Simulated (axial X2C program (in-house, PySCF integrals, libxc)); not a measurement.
## Run report: DbI, relativistic diatomic calculation

DbI, single determinant with M_S = 1 and |Λ| = 0. Computed at this level: PBE0, spin-free X2C-1e, Db dyall-v2z, I dyall-v2z (cores contracted) (axial X2C program (in-house, PySCF integrals, libxc)).

**Input**
```
{"zs": [105, 53], "q": 0, "bas": ["dyall-v2z", "dyall-v2z"], "levels": ["PBE0", "HF", "TPSS", "r2SCAN"], "cc": false, "r0": 2.82, "npts": 10, "nst": 2, "ntry": 6}
```

The line is the task of a batch: nuclear charges, charge, bases, the levels to run, a first guess of the distance and further settings. This report covers PBE0 without spin-orbit coupling. The log is that of the reference distance 2.723 Å.

Hardware: 1 thread of Arm Neoverse N1, 98 GiB of memory available, shared host.

Launched within a batch (the task file carries these settings):
```bash
python <driver script> task.json out
```

**Log**
```
spin-free X2C-1e  PBE0
basis functions 231  fitting functions 1319  grid points 5802
iter        total energy     max residual
   1     -46637.147352253     2.21e+00
   2     -46637.153411912     1.00e-03
   3     -46637.153431401     6.93e-03
   4     -46637.153432353     5.42e-04
   5     -46637.153432656     1.13e-03
   6     -46637.153432713     3.17e-05
   7     -46637.153432723     1.21e-04
   8     -46637.153432726     4.76e-06
converged
one-electron -65287.21213796  Coulomb 18380.05542038  exact exchange -199.29722191  xc functional -612.17991144  nuclear repulsion 1081.48041820
```

**The points of the curve**

| R (Å) | E (hartree) | dipole (D; origin at the first atom, positive when the second is positive) | highest filled (eV) | lowest empty (eV) |
| --- | --- | --- | --- | --- |
| 2.560 | −46637.147746 | −0.32 | −4.89 | −2.49 |
| 2.641 | −46637.152154 | −0.74 | −5.03 | −2.61 |
| 2.723 | −46637.153433 | −1.20 | −5.17 | −2.73 |
| 2.818 | −46637.152077 | −1.78 | −5.32 | −2.86 |
| 2.914 | −46637.148580 | −2.38 | −5.48 | −3.00 |
| 3.036 | −46637.142051 | −3.16 | −5.66 | −3.16 |

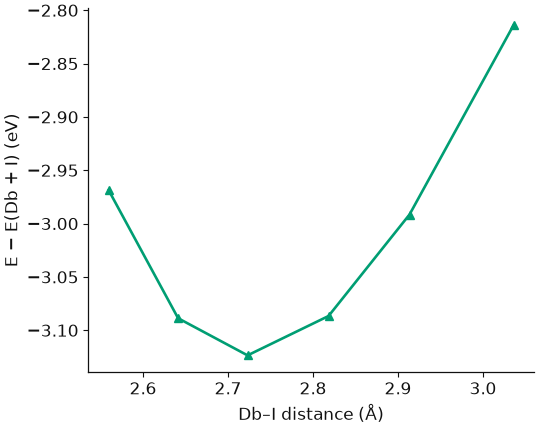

**Figure 1.** Energy at 6 bond lengths, for one set of occupations held fixed; the line joins the points. A polynomial of degree 4 through 6 points gives rₑ = 2.723 Å, ωₑ = 170.9 cm⁻¹, ωₑxₑ = 0.28 cm⁻¹ and Bₑ = 0.02639 cm⁻¹. The minimum lies 3.12 eV below Db + I, each computed as one determinant at the same level.

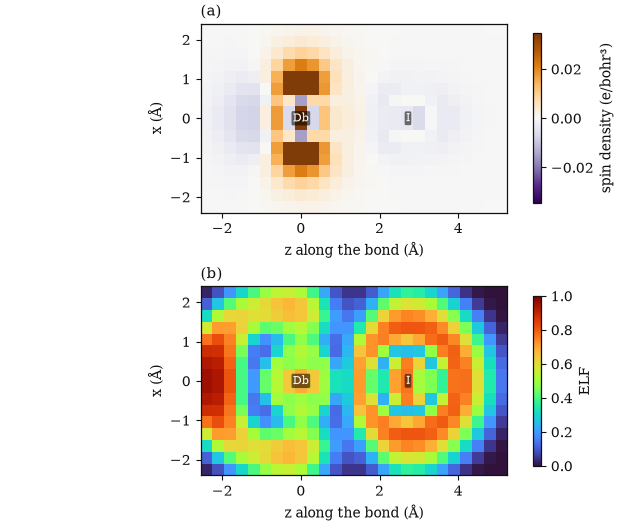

**Figure 2.** (a) spin density; (b) electron localisation function, in a plane that holds the axis, at 2.72 Å, on points 0.3 Å apart (one half computed, the other mirrored); the structure near the nuclei is finer than these points.

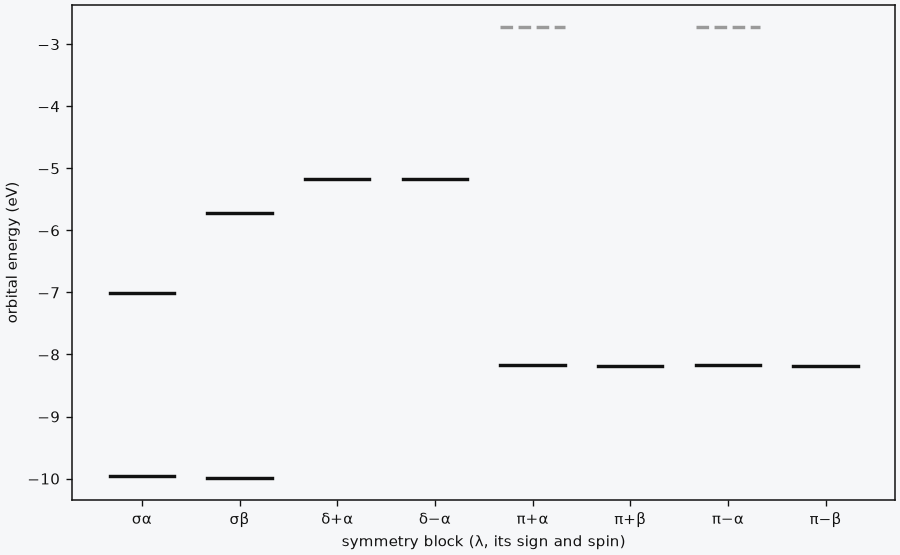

**Figure 3.** Orbital energies near the frontier at 2.72 Å, filled (solid) and empty (dashed); a label such as π−α means λ = −1 and α spin. The highest filled orbital (δ−α; 100 % Db d) lies at −5.17 eV, the lowest empty one (π+α; 86 % Db d, 8 % I p) at −2.73 eV.

**Summary**

- outcome: converged
- bond length rₑ: 2.723 Å
- ωₑ: 170.9 cm⁻¹
- energy at the minimum: −46637.15343 hartree
- depth below the fragments: 3.12 eV
- largest ⟨S²⟩ along the curve: 2.26
- wall time: 15 s
- peak memory: 0.55 GiB

**Notes**

⟨S²⟩ reaches 2.26 where a pure state of this multiplicity has 2.00, so the determinant is spin-contaminated. To bear in mind: 6 of the 10 points asked for were kept.
